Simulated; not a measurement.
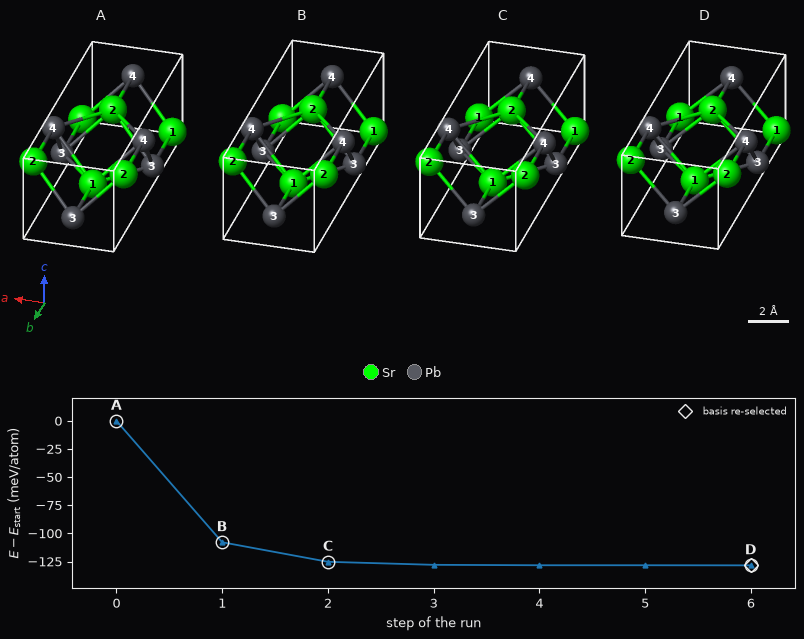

Frames of a relaxation of crystalline SrPb (built on the CrB type), marked on the history of the run. Style: ball-and-stick. Shown: the conventional cell (2 times the calculation's cell), from a free direction. Lengths and directions refer to the drawn axes.

Computed with DFT PBE, scalar-relativistic, plane waves, PAW. Settings: plane-wave cutoff 420 eV; k-point mesh 8 × 8 × 8; occupations gaussian; smearing width 0.05 eV; no spin polarisation; cell and atoms relaxed; force threshold 0.01 eV/Å; at most 60 steps.

Describe the path.

Answer. The largest moves relative to the cell, 0.26 Å, are those of Pb3 and Pb4. Pb4 goes along +b. By element the largest moves are Pb 0.26 Å, Sr 0.15 Å. The drawn cell changes as follows: a 4.801 → 5.123 Å (+6.7 %), b 12.686 → 12.403 Å (−2.2 %), c 4.730 → 4.711 Å (−0.4 %); the volume changes by +3.9 %. Some distances before and after: Pb3–Pb4 2.869 → 3.155 Å, Sr1–Pb3 3.689 → 3.498 Å, Sr1–Pb3 (another image) 3.579 → 3.724 Å, Sr1–Pb4 3.524 → 3.532 Å. The space group stays Cmcm (No. 63). The energy falls by 128 meV per atom in 5 accepted moves (6 points after the start). The largest force component goes from 1.9 to 0.0047 eV/Å. The pressure goes from 2.84 to 0.01 GPa. At 1 point the geometry stayed and the basis and grid were re-selected for the new cell (energy shift of 0.1 meV per atom at most each time). Cost: 61 s on 2 threads of Intel(R) Xeon(R) 6975P-C (Granite Rapids), with other jobs on the host, peak memory 0.68 GiB. From step 0 to 1: Pb atoms move most (0.20 Å), volume +3.1 %, energy −108 meV per atom. From step 1 to 2: Sr atoms move most (0.05 Å), volume +2.0 %, energy −17.4 meV per atom. From step 2 to 6: Sr atoms move most (0.05 Å), volume −1.2 %, energy −3.2 meV per atom.

```json
{"step": "0", "E − E(0), meV/atom": "0.00", "largest force component, eV/Å": "1.8696", "pressure, GPa": "2.84", "volume, Å³/atom": "36.013", "note": ""}
{"step": "1", "E − E(0), meV/atom": "-107.84", "largest force component, eV/Å": "0.1722", "pressure, GPa": "0.28", "volume, Å³/atom": "37.113", "note": ""}
{"step": "2", "E − E(0), meV/atom": "-125.20", "largest force component, eV/Å": "0.1009", "pressure, GPa": "-0.29", "volume, Å³/atom": "37.854", "note": ""}
{"step": "3", "E − E(0), meV/atom": "-127.90", "largest force component, eV/Å": "0.0091", "pressure, GPa": "-0.07", "volume, Å³/atom": "37.534", "note": ""}
{"step": "4", "E − E(0), meV/atom": "-128.26", "largest force component, eV/Å": "0.0076", "pressure, GPa": "0.01", "volume, Å³/atom": "37.408", "note": ""}
{"step": "5", "E − E(0), meV/atom": "-128.27", "largest force component, eV/Å": "0.0047", "pressure, GPa": "0.01", "volume, Å³/atom": "37.418", "note": ""}
{"step": "6", "E − E(0), meV/atom": "-128.36", "largest force component, eV/Å": "0.0047", "pressure, GPa": "0.01", "volume, Å³/atom": "37.418", "note": "same geometry, new basis"}
```
